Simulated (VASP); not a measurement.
Geometry relaxation, with input and output: Si3I (part 1 of 3)

- system: Si3I (slab, 8 atoms in the cell)
- method: Kohn-Sham DFT of a periodic cell, PBE, VASP PAW PBE potentials, recommended, no spin polarisation (VASP 6.6.1)

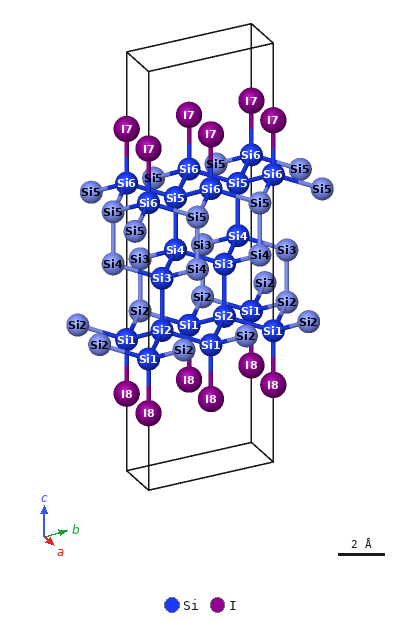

The structure as given in the input (ball-and-stick view of the 1 × 2 repeat of the cell, with the vacuum cut short, seen slightly off an axis; neighbours outside the cell are drawn fainter; atoms are numbered from 1 in the order of the input).

INCAR
```
SYSTEM = Si3I
PREC = Accurate
ENCUT = 520
EDIFF = 1E-6
ISMEAR = 0
SIGMA = 0.03
LREAL = .False.
LASPH = .True.
NELM = 120
ALGO = Fast
ISIF = 2
LWAVE = .False.
LCHARG = .False.
LDIPOL = .True.
IDIPOL = 3
DIPOL = 0.5 0.5 0.500
GGA = PE
IBRION = 2
NSW = 90
EDIFFG = -0.01
KPAR = 2
```

KPOINTS
```
Automatic mesh
0
Gamma
  8 8 1
  0 0 0
```

POSCAR
```
Si3I
1.0
    3.8668983000      0.0000000000      0.0000000000
   -1.9334491000      3.3488322000      0.0000000000
    0.0000000000      0.0000000000     26.0239786400
Si I
6 2
Direct
    0.0000000000      0.0000000000      0.3635109000
    0.6666670000      0.3333330000      0.3938418100
    0.6666670000      0.3333330000      0.4848345400
    0.3333330000      0.6666670000      0.5151654600
    0.3333330000      0.6666670000      0.6061581900
    0.0000000000      0.0000000000      0.6364891000
    0.0000000000      0.0000000000      0.7310173000
    0.0000000000      0.0000000000      0.2689827000
```

Run on 2 threads of Intel Xeon (Sapphire Rapids), 64 GiB of memory available, shared host.

Run as:
```bash
cat potpaw_PBE.64/Si/POTCAR potpaw_PBE.64/I/POTCAR > POTCAR
mpirun -np 2 vasp_std > vasp.out
```

OSZICAR
```
N       E                     dE             d eps       ncg     rms          rms(c)
DAV:   1     0.213029069744E+03    0.21303E+03   -0.13407E+04   480   0.120E+03
DAV:   2    -0.157635581649E+02   -0.22879E+03   -0.22514E+03   696   0.197E+02
DAV:   3    -0.358501667453E+02   -0.20087E+02   -0.19905E+02   624   0.610E+01
DAV:   4    -0.365411279938E+02   -0.69096E+00   -0.68989E+00   712   0.132E+01
DAV:   5    -0.365579688253E+02   -0.16841E-01   -0.16838E-01   720   0.219E+00    0.112E+01
RMM:   6    -0.360852510650E+02    0.47272E+00   -0.47778E-01   485   0.233E+00    0.660E+00
RMM:   7    -0.359204786694E+02    0.16477E+00   -0.77425E-01   495   0.326E+00    0.571E-01
RMM:   8    -0.359127248897E+02    0.77538E-02   -0.64282E-02   491   0.135E+00    0.273E-01
RMM:   9    -0.359137247310E+02   -0.99984E-03   -0.17194E-02   574   0.651E-01    0.196E-01
RMM:  10    -0.359140750213E+02   -0.35029E-03   -0.41059E-03   495   0.297E-01    0.694E-02
RMM:  11    -0.359137081830E+02    0.36684E-03   -0.13683E-03   548   0.170E-01    0.341E-02
RMM:  12    -0.359138148443E+02   -0.10666E-03   -0.35199E-04   559   0.883E-02    0.275E-02
RMM:  13    -0.359138349440E+02   -0.20100E-04   -0.13679E-04   483   0.546E-02    0.242E-02
RMM:  14    -0.359139194982E+02   -0.84554E-04   -0.48060E-05   527   0.305E-02    0.127E-02
RMM:  15    -0.359140192247E+02   -0.99726E-04   -0.31263E-05   479   0.242E-02    0.103E-02
RMM:  16    -0.359140959213E+02   -0.76697E-04   -0.17279E-05   459   0.156E-02    0.553E-03
RMM:  17    -0.359141642605E+02   -0.68339E-04   -0.80343E-06   393   0.106E-02    0.468E-03
RMM:  18    -0.359142195677E+02   -0.55307E-04   -0.47418E-06   362   0.764E-03    0.369E-03
RMM:  19    -0.359142432150E+02   -0.23647E-04   -0.19475E-06   323   0.468E-03    0.251E-03
RMM:  20    -0.359142465304E+02   -0.33154E-05   -0.46168E-07   274   0.265E-03    0.165E-03
RMM:  21    -0.359142527652E+02   -0.62348E-05   -0.47136E-07   234   0.232E-03    0.685E-04
RMM:  22    -0.359142536538E+02   -0.88859E-06   -0.13811E-07   183   0.168E-03
   1 F= -.35914254E+02 E0= -.35914254E+02  d E =-.359143E+02
       N       E                     dE             d eps       ncg     rms          rms(c)
DAV:   1    -0.359165451306E+02   -0.22924E-02   -0.47595E-02   632   0.114E+00    0.273E-01
RMM:   2    -0.359164923119E+02    0.52819E-04   -0.30284E-03   482   0.281E-01    0.608E-02
RMM:   3    -0.359165195015E+02   -0.27190E-04   -0.79767E-04   525   0.139E-01    0.302E-02
RMM:   4    -0.359165275621E+02   -0.80606E-05   -0.15185E-04   545   0.695E-02    0.146E-02
RMM:   5    -0.359165308640E+02   -0.33019E-05   -0.34249E-05   566   0.301E-02    0.124E-02
RMM:   6    -0.359165308812E+02   -0.17169E-07   -0.42465E-06   357   0.107E-02
   2 F= -.35916531E+02 E0= -.35916531E+02  d E =-.227723E-02
       N       E                     dE             d eps       ncg     rms          rms(c)
DAV:   1    -0.359165330225E+02   -0.21585E-05   -0.27141E-05   632   0.259E-02    0.765E-03
RMM:   2    -0.359165335675E+02   -0.54503E-06   -0.16603E-06   274   0.700E-03
   3 F= -.35916534E+02 E0= -.35916534E+02  d E =-.227991E-02
       N       E                     dE             d eps       ncg     rms          rms(c)
DAV:   1    -0.359168530076E+02   -0.31999E-03   -0.13855E-02   512   0.518E-01    0.836E-02
RMM:   2    -0.359169060475E+02   -0.53040E-04   -0.69581E-04   485   0.131E-01    0.145E-02
RMM:   3    -0.359169140061E+02   -0.79585E-05   -0.10966E-04   529   0.604E-02    0.116E-02
RMM:   4    -0.359169159828E+02   -0.19768E-05   -0.25177E-05   506   0.294E-02    0.895E-03
RMM:   5    -0.359169168649E+02   -0.88211E-06   -0.45910E-06   366   0.126E-02
   4 F= -.35916917E+02 E0= -.35916917E+02  d E =-.383297E-03
       N       E                     dE             d eps       ncg     rms          rms(c)
DAV:   1    -0.359169724300E+02   -0.56447E-04   -0.85729E-03   560   0.407E-01    0.682E-02
RMM:   2    -0.359170029084E+02   -0.30478E-04   -0.42591E-04   490   0.100E-01    0.114E-02
RMM:   3    -0.359170080504E+02   -0.51420E-05   -0.69408E-05   536   0.467E-02    0.896E-03
RMM:   4    -0.359170095792E+02   -0.15288E-05   -0.15192E-05   471   0.227E-02    0.658E-03
RMM:   5    -0.359170103285E+02   -0.74936E-06   -0.27746E-06   316   0.986E-03
   5 F= -.35917010E+02 E0= -.35917010E+02  d E =-.476761E-03
       N       E                     dE             d eps       ncg     rms          rms(c)
DAV:   1    -0.359170853263E+02   -0.75747E-04   -0.26497E-03   512   0.229E-01    0.290E-02
RMM:   2    -0.359170966596E+02   -0.11333E-04   -0.12126E-04   481   0.564E-02    0.626E-03
RMM:   3    -0.359170989282E+02   -0.22686E-05   -0.22072E-05   512   0.266E-02    0.625E-03
RMM:   4    -0.359170991930E+02   -0.26487E-06   -0.35631E-06   347   0.125E-02
   6 F= -.35917099E+02 E0= -.35917099E+02  d E =-.888645E-04
       N       E                     dE             d eps       ncg     rms          rms(c)
DAV:   1    -0.359171414845E+02   -0.42556E-04   -0.23787E-02   480   0.686E-01    0.847E-02
RMM:   2    -0.359172430537E+02   -0.10157E-03   -0.11157E-03   482   0.172E-01    0.202E-02
RMM:   3    -0.359172627595E+02   -0.19706E-04   -0.21364E-04   553   0.809E-02    0.206E-02
RMM:   4    -0.359172632104E+02   -0.45089E-06   -0.30470E-05   507   0.359E-02    0.153E-02
RMM:   5    -0.359172639709E+02   -0.76051E-06   -0.92407E-06   429   0.180E-02
   7 F= -.35917264E+02 E0= -.35917264E+02  d E =-.253642E-03
       N       E                     dE             d eps       ncg     rms          rms(c)
DAV:   1    -0.359166460970E+02    0.61711E-03   -0.95297E-02   480   0.137E+00    0.170E-01
RMM:   2    -0.359170521301E+02   -0.40603E-03   -0.44818E-03   482   0.345E-01    0.396E-02
RMM:   3    -0.359171314111E+02   -0.79281E-04   -0.87323E-04   554   0.163E-01    0.403E-02
RMM:   4    -0.359171328212E+02   -0.14101E-05   -0.12788E-04   552   0.722E-02    0.303E-02
RMM:   5    -0.359171339345E+02   -0.11133E-05   -0.34623E-05   486   0.341E-02    0.809E-03
RMM:   6    -0.359171352042E+02   -0.12697E-05   -0.80489E-06   414   0.173E-02    0.401E-03
RMM:   7    -0.359171356944E+02   -0.49016E-06   -0.29758E-06   344   0.844E-03
   8 F= -.35917136E+02 E0= -.35917136E+02  d E =-.125366E-03
       N       E                     dE             d eps       ncg     rms          rms(c)
DAV:   1    -0.359170480484E+02    0.87156E-04   -0.49231E-02   480   0.987E-01    0.121E-01
RMM:   2    -0.359172538773E+02   -0.20583E-03   -0.23120E-03   481   0.247E-01    0.291E-02
RMM:   3    -0.359172920101E+02   -0.38133E-04   -0.44187E-04   550   0.116E-01    0.300E-02
RMM:   4    -0.359172921802E+02   -0.17007E-06   -0.65669E-05   540   0.517E-02    0.228E-02
RMM:   5    -0.359172913476E+02    0.83256E-06   -0.18248E-05   450   0.249E-02    0.534E-03
RMM:   6    -0.359172912626E+02    0.85038E-07   -0.40126E-06   367   0.126E-02
   9 F= -.35917291E+02 E0= -.35917291E+02  d E =-.280934E-03
       N       E                     dE             d eps       ncg     rms          rms(c)
DAV:   1    -0.359173372480E+02   -0.45900E-04   -0.70569E-04   512   0.126E-01    0.109E-02
RMM:   2    -0.359173395292E+02   -0.22812E-05   -0.29049E-05   485   0.314E-02    0.619E-03
RMM:   3    -0.359173400653E+02   -0.53602E-06   -0.64892E-06   433   0.152E-02
  10 F= -.35917340E+02 E0= -.35917340E+02  d E =-.488027E-04
       N       E                     dE             d eps       ncg     rms          rms(c)
DAV:   1    -0.359174104079E+02   -0.70879E-04   -0.65301E-03   480   0.382E-01    0.352E-02
RMM:   2    -0.359174355161E+02   -0.25108E-04   -0.30680E-04   488   0.101E-01    0.171E-02
RMM:   3    -0.359174406004E+02   -0.50843E-05   -0.63439E-05   542   0.474E-02    0.132E-02
RMM:   4    -0.359174405709E+02    0.29497E-07   -0.10489E-05   474   0.215E-02    0.637E-03
RMM:   5    -0.359174409829E+02   -0.41201E-06   -0.29930E-06   334   0.109E-02
  11 F= -.35917441E+02 E0= -.35917441E+02  d E =-.149720E-03
       N       E                     dE             d eps       ncg     rms          rms(c)
DAV:   1    -0.359173068164E+02    0.13375E-03   -0.26323E-02   496   0.768E-01    0.736E-02
RMM:   2    -0.359174115087E+02   -0.10469E-03   -0.12591E-03   488   0.204E-01    0.327E-02
RMM:   3    -0.359174312996E+02   -0.19791E-04   -0.24899E-04   541   0.946E-02    0.250E-02
RMM:   4    -0.359174307358E+02    0.56380E-06   -0.41829E-05   517   0.434E-02    0.126E-02
RMM:   5    -0.359174318526E+02   -0.11168E-05   -0.11050E-05   459   0.207E-02    0.362E-03
RMM:   6    -0.359174320531E+02   -0.20057E-06   -0.45059E-06   366   0.109E-02
  12 F= -.35917432E+02 E0= -.35917432E+02  d E =-.140791E-03
       N       E                     dE             d eps       ncg     rms          rms(c)
DAV:   1    -0.359174379225E+02   -0.60699E-05   -0.78410E-03   480   0.420E-01    0.393E-02
RMM:   2    -0.359174668250E+02   -0.28903E-04   -0.37010E-04   488   0.110E-01    0.191E-02
RMM:   3    -0.359174724644E+02   -0.56394E-05   -0.75996E-05   544   0.508E-02    0.143E-02
RMM:   4    -0.359174719967E+02    0.46778E-06   -0.11584E-05   474   0.226E-02    0.699E-03
RMM:   5    -0.359174721221E+02   -0.12547E-06   -0.36325E-06   364   0.116E-02
  13 F= -.35917472E+02 E0= -.35917472E+02  d E =-.180860E-03
```

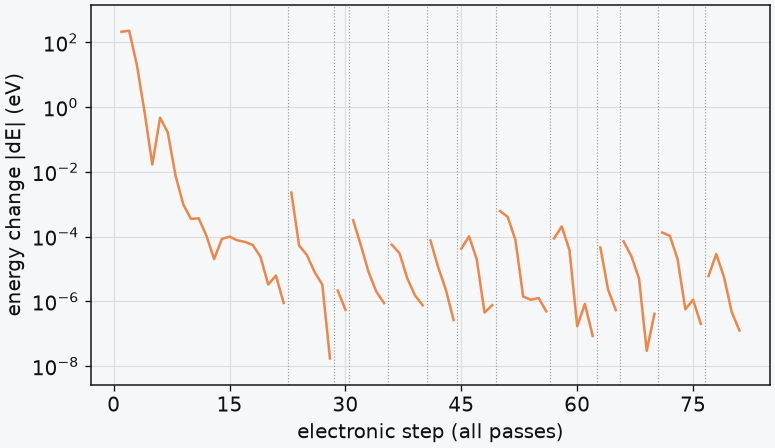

Convergence of the self-consistent field: energy change |dE| against the electronic step. Each stretch between dotted lines is the SCF of one geometry step of a relaxation. The 13 ionic steps take 2 to 22 electronic steps each. The density is held fixed in the first few steps, and dE rises again when its update begins.

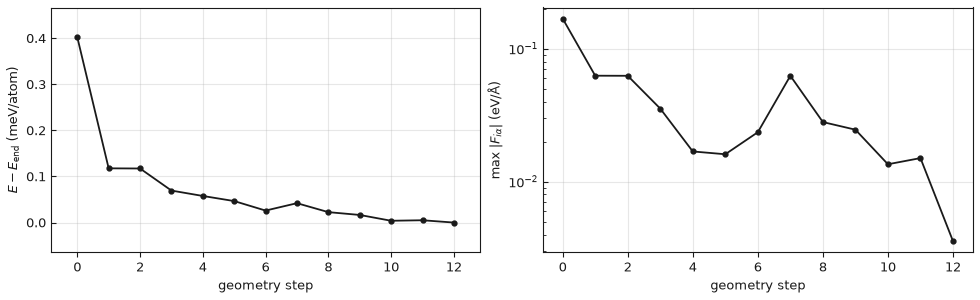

Progress of the relaxation, step by step (steps are counted from 0).

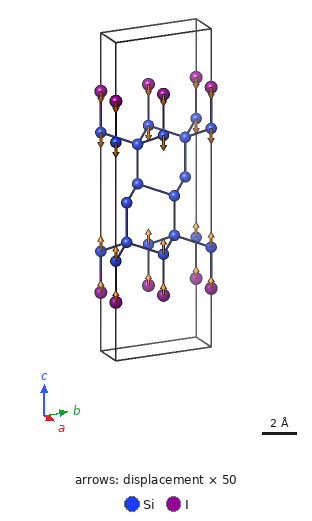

The starting structure with the displacements as orange arrows, magnified 50 times (ball-and-stick view of the 1 × 2 repeat of the cell, with the vacuum cut short, seen slightly off an axis). The energy falls by 0.4 meV per atom in 12 geometry steps. Largest force component: 0.17 eV/Å at the start, 0.0036 eV/Å at the end. The largest moves, 0.019 Å, are those of Si1 and Si6. By element the largest moves are Si 0.019 Å, I 0.015 Å. The lattice vectors keep their values. Among the contacts that change: Si1–Si2 2.368 → 2.361 Å, Si1–I8 2.460 → 2.464 Å. (Atoms are counted from 1 in the order of the input.)

Parts of OUTCAR
```
SYSTEM = Si3I
   PREC = Accurate
   ENCUT = 520
   EDIFF = 1E-6
   ISMEAR = 0
   LREAL = .False.
   LASPH = .True.
   NELM = 120
   ISIF = 2
   GGA = PE
   IBRION = 2
   NSW = 90
   EDIFFG = -0.01

 ion  position               nearest neighbor table
   1  0.000  0.000  0.364-   2 2.37   2 2.37   2 2.37   8 2.46
   2  0.667  0.333  0.394-   1 2.37   1 2.37   1 2.37   3 2.37
   3  0.667  0.333  0.485-   4 2.37   4 2.37   4 2.37   2 2.37
   4  0.333  0.667  0.515-   3 2.37   3 2.37   3 2.37   5 2.37
   5  0.333  0.667  0.606-   6 2.37   6 2.37   6 2.37   4 2.37
   6  0.000  0.000  0.636-   5 2.37   5 2.37   5 2.37   7 2.46
   7  0.000  0.000  0.731-   6 2.46
   8  0.000  0.000  0.269-   1 2.46

  LATTYP: Found a hexagonal cell.
 ALAT       =     3.8668983000
 C/A-ratio  =     6.7299361455

  Lattice vectors:

 A1 = (   3.8668983000,   0.0000000000,   0.0000000000)
 A2 = (  -1.9334491000,   3.3488322000,   0.0000000000)
 A3 = (   0.0000000000,   0.0000000000,  26.0239786400)

Analysis of symmetry for initial positions (statically):
=====================================================================
 Subroutine PRICEL returns:
 Original cell was already a primitive cell.

 Routine SETGRP: Setting up the symmetry group for a
 hexagonal supercell.

 Subroutine GETGRP returns: Found 12 space group operations
 (whereof 12 operations were pure point group operations)
 out of a pool of 24 trial point group operations.

The static configuration has the point symmetry D_3d.

Analysis of symmetry for dynamics (positions and initial velocities):
=====================================================================
 Subroutine PRICEL returns:
 Original cell was already a primitive cell.

 Routine SETGRP: Setting up the symmetry group for a
 hexagonal supercell.

 Subroutine GETGRP returns: Found 12 space group operations
 (whereof 12 operations were pure point group operations)
 out of a pool of 24 trial point group operations.

The dynamic configuration has the point symmetry D_3d.

 Subroutine INISYM returns: Found 12 space group operations
 (whereof 12 operations are pure point group operations),
 and found     1 'primitive' translations

----------------------------------------------------------------------------------------

                                     Primitive cell

  volume of cell :     336.9999

  direct lattice vectors                    reciprocal lattice vectors
     3.866898300  0.000000000  0.000000000     0.258605198  0.149305775  0.000000000
    -1.933449100  3.348832200  0.000000000     0.000000000  0.298611558  0.000000000
     0.000000000  0.000000000 26.023978640     0.000000000  0.000000000  0.038426100

  length of vectors
     3.866898300  3.866898308 26.023978640     0.298611558  0.298611558  0.038426100

  position of ions in fractional coordinates (direct lattice)
     0.000000000  0.000000000  0.363510900
     0.666667000  0.333333000  0.393841810
     0.666667000  0.333333000  0.484834540
     0.333333000  0.666667000  0.515165460
     0.333333000  0.666667000  0.606158190
     0.000000000  0.000000000  0.636489100
     0.000000000  0.000000000  0.731017300
     0.000000000  0.000000000  0.268982700

  ion indices of the primitive-cell ions
   primitive index   ion index
                 1           1
                 2           2
                 3           3
                 4           4
                 5           5
                 6           6
                 7           7
                 8           8

----------------------------------------------------------------------------------------

 KPOINTS: Automatic mesh

Automatic generation of k-mesh.
 Grid dimensions read from file:
 generate k-points for:    8    8    1

 Generating k-lattice:

  Cartesian coordinates                     Fractional coordinates (reciprocal lattice)
     0.032325650  0.018663222  0.000000000     0.125000000  0.000000000  0.000000000
     0.000000000  0.037326445  0.000000000     0.000000000  0.125000000  0.000000000
     0.000000000  0.000000000  0.038426100     0.000000000  0.000000000  1.000000000

  Length of vectors
     0.037326445  0.037326445  0.038426100

  Shift w.r.t. Gamma in fractional coordinates (k-lattice)
     0.000000000  0.000000000  0.000000000

 Subroutine IBZKPT returns following result:
 ===========================================

 Found     10 irreducible k-points:

 Following reciprocal coordinates:
            Coordinates               Weight
  0.000000  0.000000  0.000000      1.000000
  0.125000  0.000000  0.000000      6.000000
  0.250000  0.000000  0.000000      6.000000
  0.375000  0.000000  0.000000      6.000000
  0.500000  0.000000  0.000000      3.000000
  0.125000  0.125000  0.000000      6.000000
  0.250000  0.125000  0.000000     12.000000
  0.375000  0.125000  0.000000     12.000000
  0.250000  0.250000  0.000000      6.000000
  0.375000  0.250000  0.000000      6.000000
```

Timing: the PBE relaxation behind this (8 atoms in its input) took 5.2 min on 2 MPI ranks of Intel Xeon Platinum 8488C (Sapphire Rapids). The machine was shared, so the time is rough.
